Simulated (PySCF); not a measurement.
```xyz
13
charge 0, multiplicity 1
C     0.4156   -1.7676    0.2174
C     0.4979   -0.4647    0.3708
C    -0.5649    0.4707    0.6869
C    -1.8271   -0.0918    1.1846
C    -1.7364    0.4366   -0.1803
Cl   -2.5638    2.0184   -0.4389
H    -0.5312   -2.3033    0.3153
H     1.3128   -2.3115    0.0167
H     1.5475   -0.0807    0.2905
H    -0.1533    1.3618    1.0408
H    -2.3388    0.4272    1.9763
H    -1.8837   -1.1454    1.1973
H    -1.7606   -0.0620   -1.1726
```

Geometry: a frame of a GFN2-xTB molecular-dynamics simulation, not a minimum.

What structure does this define?

The molecule is C₅H₇Cl. SMILES: `C=C[C@@H]1C[C@H]1Cl`. Independent rings (smallest set): 1 of 3 members. Among its groups: alkene, C–Cl bond. Coordination, clear cases only: 2 C trigonal planar.

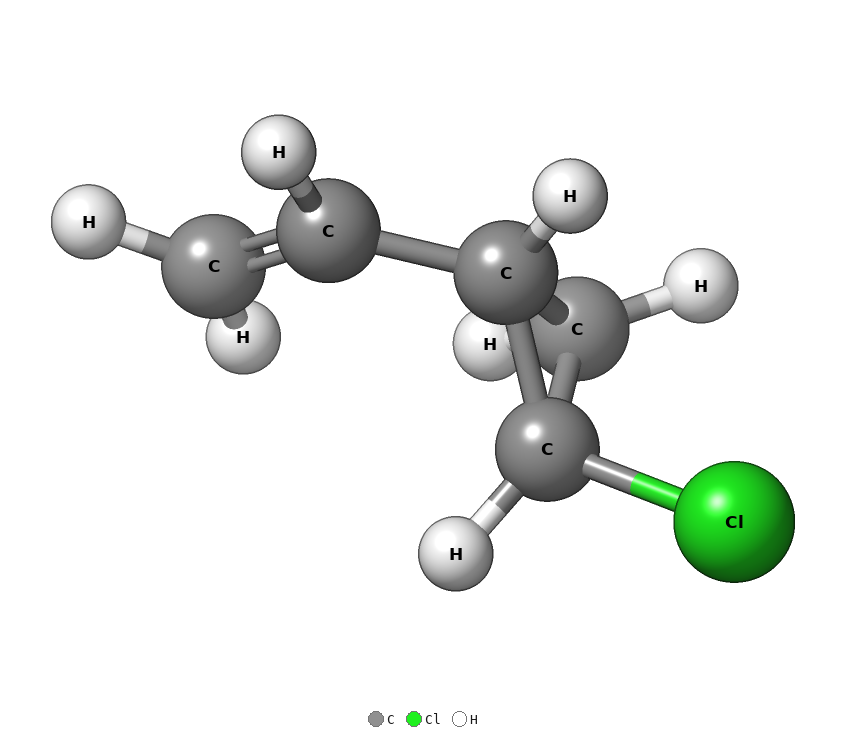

Time and hardware: the PBE0/pcSseg-1 NMR shielding run behind this (13 atoms in its input) needed 11 s on one thread of Arm Neoverse V2, with a peak memory of 0.72 GiB. The host was shared, so the time is rough.
